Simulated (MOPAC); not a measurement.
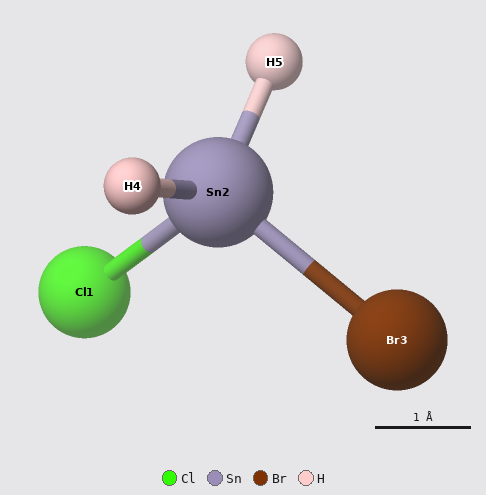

The structure as given in the input (ball-and-stick view, seen at a tilt; atoms are numbered from 1 in the order of the input). Sticks mark near contacts. Bond lengths as drawn: Br–Sn 2.47 Å, Cl–Sn 2.36 Å and H–Sn 1.69 Å.

Frequency calculation of SnH2BrCl

- system: SnH2BrCl
- method: PM6, closed shell (MOPAC 23.2.5)

The geometry was optimised with PM6.

## Input file (run.mop)
```
PM6 THERMO(298,398,100) FORCE AUX(PRECISION=6) T=10M THREADS=1
BrClH2Sn

Cl    -2.011144 1     0.519474 1    -0.786152 1
Sn     0.089187 1     0.085859 1     0.187307 1
Br     1.208866 1    -1.509964 1    -1.326306 1
H     -0.252539 1    -0.714002 1     1.636692 1
H      0.922007 1     1.555021 1     0.114078 1
```

Launched with:
```bash
mopac run.mop
```

## What the program printed
```
MOPAC v23.2.5
PM6 CALCULATION RESULTS

 *  PM6        - The PM6 Hamiltonian to be used
 *  FORCE      - FORCE CALCULATION SPECIFIED
 *  THREADS=1  - MULTI-THREADING NOT USED
 *  AUX        - OUTPUT AUXILIARY INFORMATION
 *  THERMO     - THERMODYNAMIC QUANTITIES TO BE CALCULATED
PM6 THERMO(298,398,100) FORCE AUX(PRECISION=6) T=10M THREADS=1
 BrClH2Sn

   ATOM   CHEMICAL          X               Y               Z
  NUMBER   SYMBOL      (ANGSTROMS)     (ANGSTROMS)     (ANGSTROMS)

     1      Cl         -2.01114400  *   0.51947400  *  -0.78615200  *
     2      Sn          0.08918700  *   0.08585900  *   0.18730700  *
     3      Br          1.20886600  *  -1.50996400  *  -1.32630600  *
     4       H         -0.25253900  *  -0.71400200  *   1.63669200  *
     5       H          0.92200700  *   1.55502100  *   0.11407800  *

          CARTESIAN COORDINATES

    NO.       ATOM           X           Y           Z

     1        Cl         -2.0111      0.5195     -0.7862
     2        Sn          0.0892      0.0859      0.1873
     3        Br          1.2089     -1.5100     -1.3263
     4         H         -0.2525     -0.7140      1.6367
     5         H          0.9220      1.5550      0.1141

           Empirical Formula: H2 Cl Sn Br  =     5 atoms

      MOLECULAR POINT GROUP   :   Cs

      RHF CALCULATION, NO. OF DOUBLY OCCUPIED LEVELS = 10

          HEAT OF FORMATION =     -28.381383 KCALS/MOLE

          CARTESIAN COORDINATE DERIVATIVES

   NUMBER  ATOM         X            Y            Z

     1      Cl     -0.009991    -0.001091    -0.004910
     2      Sn      0.007382    -0.010288    -0.003189
     3      Br      0.002746    -0.004298    -0.006013
     4       H     -0.004705     0.015827     0.000575
     5       H      0.004569    -0.000151     0.013537

 DIPOLE           X         Y         Z       TOTAL
 POINT-CHG.     3.608    -3.932     0.000     5.337
 HYBRID        -0.581     0.875     0.000     1.051
 SUM            3.027    -3.057     0.000     4.302

          GRADIENT NORM =   0.02889

          MOLECULAR WEIGHT =  236.06

          ROTATIONAL CONSTANTS IN CM(-1)

          A =    0.14541754   B =    0.03980824   C =    0.03177805

           PRINCIPAL MOMENTS OF INERTIA IN UNITS OF 10**(-40)*GRAM-CM**2

          A =      192.4991   B =      703.1899   C =      880.8833

          ORIENTATION OF MOLECULE IN FORCE CALCULATION

    NO.       ATOM         X         Y         Z

     1         Cl      -2.2309   -0.7986    0.0000
     2         Sn       0.1243   -0.7986    0.0000
     3         Br       0.7910    1.5777    0.0000
     4          H       0.5659   -1.4696   -1.4873
     5          H       0.5662   -1.4702    1.4870

    FIRST DERIVATIVES WILL BE USED IN THE CALCULATION OF SECOND DERIVATIVES

          ESTIMATED TIME TO COMPLETE CALCULATION =        0.23 SECONDS

    FOR POINT-GROUP Cs   THERE ARE   2 UNIQUE SYMMETRY FUNCTIONS.

 STEP:   1 TIME =     0.01 SECS, INTEGRAL =      0.01 TIME LEFT:    599.98
 STEP:   2 TIME =     0.01 SECS, INTEGRAL =      0.02 TIME LEFT:    599.98
 STEP:   3 TIME =     0.01 SECS, INTEGRAL =      0.02 TIME LEFT:    599.97
 STEP:   4 TIME =     0.01 SECS, INTEGRAL =      0.03 TIME LEFT:    599.96
 STEP:   5 TIME =     0.01 SECS, INTEGRAL =      0.04 TIME LEFT:    599.95
 STEP:   6 TIME =     0.01 SECS, INTEGRAL =      0.05 TIME LEFT:    599.95
 STEP:   7 TIME =     0.01 SECS, INTEGRAL =      0.05 TIME LEFT:    599.94
 STEP:   8 TIME =     0.01 SECS, INTEGRAL =      0.06 TIME LEFT:    599.93
 STEP:   9 TIME =     0.01 SECS, INTEGRAL =      0.07 TIME LEFT:    599.92
 STEP:  10 TIME =     0.01 SECS, INTEGRAL =      0.08 TIME LEFT:    599.91
 STEP:  11 TIME =     0.00 SECS, INTEGRAL =      0.08 TIME LEFT:    599.91
 STEP:  12 TIME =     0.01 SECS, INTEGRAL =      0.09 TIME LEFT:    599.91
 STEP:  13                       INTEGRAL =      0.09 TIME LEFT:    599.91
 STEP:  14                       INTEGRAL =      0.09 TIME LEFT:    599.91
 STEP:  15                       INTEGRAL =      0.09 TIME LEFT:    599.91

(To convert to Hartree/Bohr^2, multiply by (10^(-21) x N x a0^2)/(4.184 x 627.51) =  0.0642)

           FORCE MATRIX IN MILLIDYNES/ANGSTROM

                 Cl  1      Sn  2      Br  3       H  4       H  5
 ------------------------------------------------------------------
    Cl    1   2.223290
    Sn    2   1.951507   7.099070
    Br    3   0.173836   1.428219   1.696851
     H    4   0.124585   3.503294   0.122760   3.559423
     H    5   0.124370   3.502712   0.122604   0.109240   3.559423

          HEAT OF FORMATION =     -28.381383 KCALS/MOLE

          ZERO POINT ENERGY      11.104 KCAL/MOL

           NORMAL COORDINATE ANALYSIS (Total motion = 1 Angstrom)

   Root No.       1         2         3         4         5         6         7         8

                 1 A'      2 A'      3 A'      1 A"      2 A"      4 A'      5 A'      6 A'

                  96.5     238.4     362.8     386.6     487.5     599.4     686.3    2441.8

           1    0.0896   -0.0437    0.5002   -0.0000    0.0000   -0.0131    0.0044    0.0002
           2    0.4011    0.0025    0.0056   -0.0000   -0.0000    0.0048    0.0000   -0.0001
           3    0.0000    0.0000    0.0000    0.0160    0.0111    0.0000    0.0000   -0.0000
           4    0.0958   -0.0684   -0.1495    0.0000    0.0000   -0.0038    0.0027    0.0022
           5   -0.1010   -0.2914    0.0028   -0.0000    0.0000   -0.0030   -0.0047   -0.0033
           6   -0.0000   -0.0000    0.0000   -0.0133    0.0000   -0.0000   -0.0000    0.0000
           7   -0.1835    0.1204   -0.0035   -0.0000   -0.0000    0.0009   -0.0005   -0.0000
           8   -0.0250    0.4337   -0.0086    0.0000    0.0000   -0.0041   -0.0025   -0.0001
           9    0.0000    0.0000   -0.0000    0.0070   -0.0047   -0.0000    0.0000   -0.0000
          10    0.0563    0.0257    0.1443    0.2539    0.3974    0.4183   -0.2191   -0.1296
          11   -0.1197   -0.0803    0.0764   -0.3441    0.2899    0.2522    0.3748    0.1965
          12   -0.0017   -0.0598    0.0492    0.2221   -0.0133    0.0105   -0.2354    0.4388
          13    0.0563    0.0257    0.1443   -0.2539   -0.3974    0.4183   -0.2191   -0.1296
          14   -0.1197   -0.0804    0.0764    0.3441   -0.2899    0.2522    0.3748    0.1965
          15    0.0017    0.0598   -0.0492    0.2221   -0.0133   -0.0105    0.2354   -0.4388

   Root No.       9

                 3 A"

                2468.3

           1   -0.0000
           2    0.0000
           3   -0.0001
           4    0.0000
           5   -0.0000
           6   -0.0073
           7    0.0000
           8   -0.0000
           9   -0.0001
          10   -0.1313
          11    0.2001
          12    0.4347
          13    0.1313
          14   -0.2001
          15    0.4347

           MASS-WEIGHTED COORDINATE ANALYSIS (NORMAL COORDINATES)

   Root No.       1         2         3         4         5         6         7         8

                 1 A'      2 A'      3 A'      1 A"      2 A"      4 A'      5 A'      6 A'

                  96.5     238.4     362.8     386.6     487.5     599.4     686.3    2441.8

           1    0.1604   -0.0502    0.8748   -0.0000    0.0000   -0.1109    0.0371    0.0015
           2    0.7179    0.0028    0.0098   -0.0000   -0.0000    0.0406    0.0002   -0.0004
           3    0.0000    0.0000    0.0000    0.1341    0.0944    0.0000    0.0000   -0.0000
           4    0.3139   -0.1437   -0.4784    0.0000    0.0000   -0.0592    0.0425    0.0331
           5   -0.3307   -0.6119    0.0090   -0.0000    0.0000   -0.0459   -0.0729   -0.0501
           6   -0.0000   -0.0000    0.0000   -0.2039    0.0007   -0.0000   -0.0000    0.0000
           7   -0.4932    0.2075   -0.0091   -0.0000   -0.0000    0.0116   -0.0064   -0.0001
           8   -0.0671    0.7474   -0.0226    0.0000    0.0000   -0.0522   -0.0313   -0.0012
           9    0.0000    0.0000   -0.0000    0.0885   -0.0594   -0.0000    0.0000   -0.0000
          10    0.0170    0.0050    0.0425    0.3598    0.5675    0.5986   -0.3122   -0.1837
          11   -0.0361   -0.0155    0.0225   -0.4876    0.4140    0.3609    0.5341    0.2785
          12   -0.0005   -0.0116    0.0145    0.3147   -0.0190    0.0150   -0.3355    0.6220
          13    0.0170    0.0050    0.0425   -0.3598   -0.5675    0.5986   -0.3122   -0.1837
          14   -0.0361   -0.0156    0.0225    0.4876   -0.4140    0.3609    0.5341    0.2785
          15    0.0005    0.0116   -0.0145    0.3147   -0.0190   -0.0150    0.3355   -0.6220

   Root No.       9

                 3 A"

                2468.3

           1   -0.0000
           2    0.0000
           3   -0.0010
           4    0.0000
           5   -0.0000
           6   -0.1123
           7    0.0000
           8   -0.0000
           9   -0.0008
          10   -0.1859
          11    0.2833
          12    0.6155
          13    0.1859
          14   -0.2833
          15    0.6155

          DESCRIPTION OF VIBRATIONS

 VIBRATION          1    1A'         ATOM PAIR     ENERGY CONTRIBUTION    RADIAL
 FREQUENCY            96.45         Cl1 -- Sn2         +32.3% (112.4%)      2.1%
 TRANSITION DIPOLE   1.2584         Sn2 -- Br3         +27.5% (103.8%)      0.2%
 TRAVEL (Ang.)       0.1850         Sn2 -- H 5         +20.1% ( 88.7%)     21.6%
 REDUCED MASS       20.4168         Sn2 -- H 4         +20.1% ( 88.7%)     21.5%
 EFFECTIVE MASS    123.3343
 FORCE CONSTANT      0.1119

 VIBRATION          2    2A'         ATOM PAIR     ENERGY CONTRIBUTION    RADIAL
 FREQUENCY           238.39         Sn2 -- Br3         +60.4% (103.2%)    100.0%
 TRANSITION DIPOLE   4.4965         Cl1 -- Sn2         +14.5% ( 50.5%)      2.3%
 TRAVEL (Ang.)       0.0772         Sn2 -- H 5         +12.6% ( 47.1%)      9.3%
 REDUCED MASS       47.4447         Sn2 -- H 4         +12.6% ( 47.1%)      9.3%
 EFFECTIVE MASS    101.0046
 FORCE CONSTANT      1.5887

 VIBRATION          3    3A'         ATOM PAIR     ENERGY CONTRIBUTION    RADIAL
 FREQUENCY           362.79         Cl1 -- Sn2         +81.7% (100.6%)    100.0%
 TRANSITION DIPOLE   4.2015         Sn2 -- H 5          +6.3% ( 28.0%)      5.1%
 TRAVEL (Ang.)       0.0830         Sn2 -- H 4          +6.3% ( 28.0%)      5.1%
 REDUCED MASS       26.9914         Sn2 -- Br3          +5.7% ( 26.6%)      4.2%
 EFFECTIVE MASS     51.1320
 FORCE CONSTANT      2.0931

 VIBRATION          4    1A"         ATOM PAIR     ENERGY CONTRIBUTION    RADIAL
 FREQUENCY           386.64         Sn2 -- H 5         +48.8% ( 99.5%)      4.5%
 TRANSITION DIPOLE   0.3501         Sn2 -- H 4         +48.8% ( 99.5%)      4.5%
 TRAVEL (Ang.)       0.5141         Cl1 -- Sn2          +1.2% ( 15.8%)      0.0%
 REDUCED MASS        0.6600         Sn2 -- Br3          +1.2% ( 15.4%)      0.0%
 EFFECTIVE MASS      4.5306
 FORCE CONSTANT      0.0581

 VIBRATION          5    2A"         ATOM PAIR     ENERGY CONTRIBUTION    RADIAL
 FREQUENCY           487.51         Sn2 -- H 4         +50.0% ( 78.1%)      0.0%
 TRANSITION DIPOLE   0.0113         Sn2 -- H 5         +50.0% ( 78.1%)      0.0%
 TRAVEL (Ang.)       0.5284
 REDUCED MASS        0.4953
 EFFECTIVE MASS      1.1589
 FORCE CONSTANT      0.0694

 VIBRATION          6    4A'         ATOM PAIR     ENERGY CONTRIBUTION    RADIAL
 FREQUENCY           599.36         Sn2 -- H 5         +49.8% ( 63.6%)      0.0%
 TRANSITION DIPOLE   0.9171         Sn2 -- H 4         +49.8% ( 63.6%)      0.0%
 TRAVEL (Ang.)       0.4778         Cl1 -- Sn2          +0.3% (  4.9%)     26.3%
 REDUCED MASS        0.4929
 EFFECTIVE MASS      1.3413
 FORCE CONSTANT      0.1043

 VIBRATION          7    5A'         ATOM PAIR     ENERGY CONTRIBUTION    RADIAL
 FREQUENCY           686.33         Sn2 -- H 4         +49.9% ( 57.2%)      0.2%
 TRANSITION DIPOLE   0.7243         Sn2 -- H 5         +49.9% ( 57.2%)      0.2%
 TRAVEL (Ang.)       0.4430
 REDUCED MASS        0.5006
 EFFECTIVE MASS      1.2273
 FORCE CONSTANT      0.1389

 VIBRATION          8    6A'         ATOM PAIR     ENERGY CONTRIBUTION    RADIAL
 FREQUENCY          2441.78         Sn2 -- H 5         +50.0% ( 70.9%)     99.5%
 TRANSITION DIPOLE   0.0799         Sn2 -- H 4         +50.0% ( 70.9%)     99.5%
 TRAVEL (Ang.)       0.2346
 REDUCED MASS        0.5019
 EFFECTIVE MASS      1.0823
 FORCE CONSTANT      1.7630

 VIBRATION          9    3A"         ATOM PAIR     ENERGY CONTRIBUTION    RADIAL
 FREQUENCY          2468.25         Sn2 -- H 4         +50.0% ( 70.5%)     99.6%
 TRANSITION DIPOLE   0.1622         Sn2 -- H 5         +50.0% ( 70.5%)     99.6%
 TRAVEL (Ang.)       0.2314
 REDUCED MASS        0.5102
 EFFECTIVE MASS      1.2751
 FORCE CONSTANT      1.8313

      SYMMETRY NUMBER FOR POINT-GROUP Cs  =  1

          SYSTEM IS A GROUND STATE

 BrClH2Sn

          MOLECULE IS NOT LINEAR

          THERE ARE  9 GENUINE VIBRATIONS IN THIS SYSTEM
          THIS THERMODYNAMICS CALCULATION IS LIMITED TO
          MOLECULES WHICH HAVE NO INTERNAL ROTATIONS

                    CALCULATED THERMODYNAMIC PROPERTIES
                                          *
   TEMP. (K)   PARTITION FUNCTION   H.O.F.    ENTHALPY  HEAT CAPACITY ENTROPY
                                   KCAL/MOL   CAL/MOLE    CAL/K/MOL  CAL/K/MOL

 298.00  VIB.     0.6826D+01                  1521.2335     9.9487     8.9217
         ROT.     0.3895D+06                   888.2803     2.9808    28.5615
         INT.     0.2659D+07                  2409.5138    12.9295    37.4832
         TRA.     0.3506D+28                  1480.4672     4.9680    42.2761
         TOT.                      -28.381    3889.9810    17.8976    79.7593

 298.00  VIB.     0.6826D+01                  1521.2335     9.9487     8.9217
         ROT.     0.3895D+06                   888.2803     2.9808    28.5615
         INT.     0.2659D+07                  2409.5138    12.9295    37.4832
         TRA.     0.3506D+28                  1480.4672     4.9680    42.2761
         TOT.                      -28.381    3889.9810    17.8976    79.7593

 398.00  VIB.     0.1591D+02                  2596.5447    11.4236    12.0229
         ROT.     0.6012D+06                  1186.3609     2.9808    29.4240
         INT.     0.9568D+07                  3782.9056    14.4044    41.4470
         TRA.     0.5412D+28                  1977.2682     4.9680    43.7136
         TOT.                      -26.511    5760.1738    19.3724    85.1606

   *: NOTE: HEATS OF FORMATION ARE RELATIVE TO THE
            ELEMENTS IN THEIR STANDARD STATE AT 298K
              (=  Standard Enthalpy of Formation).

            Hvib:  Zero-point energy is not included.
                   frequencies of less than zero cm-1 are not included.
            Hrot = (3/2)RT
            Htra = (3/2)RT + pV = (5/2)RT

            Heat capacity is Cp, not Cv

           FORCE CONSTANT IN CARTESIAN COORDINATES (Millidynes/A)

    ATOM   CHEMICAL       X               Y               Z
   NUMBER   SYMBOL  FORCE CONSTANT  FORCE CONSTANT  FORCE CONSTANT

      1      Cl        2.218115        0.113341        0.102072
      2      Sn        2.858022        2.834253        5.808334
      3      Br        0.225202        1.568099        0.096201
      4       H        0.405244        0.717902        2.780939
      5       H        0.405229        0.717881        2.780975

 *                    *
 * JOB ENDED NORMALLY *
 *                    *

 TOTAL JOB TIME:             0.10 SECONDS

 == MOPAC DONE ==
```

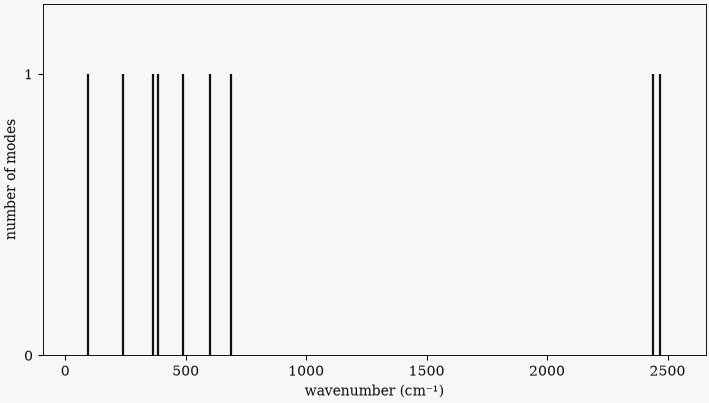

Harmonic vibrational wavenumbers from the force constants; neighbouring modes closer than 11 cm⁻¹ are counted in one stick. 9 modes from 96 to 2468 cm⁻¹, none imaginary.

## Results in brief

| quantity | value |
| --- | --- |
| outcome | converged |
| heat of formation | −28.38 kcal/mol |
| basis functions | 24 |
| zero-point energy | 0.017696 hartree |
| wavenumbers, lowest and highest | 96 and 2468 cm⁻¹ |
| hardware | 1 thread of Arm Neoverse N1, 54 GiB of memory available, shared host |
| peak memory | 0.072 GiB |

## Remarks

MOPAC's energies along a path are heats of formation.
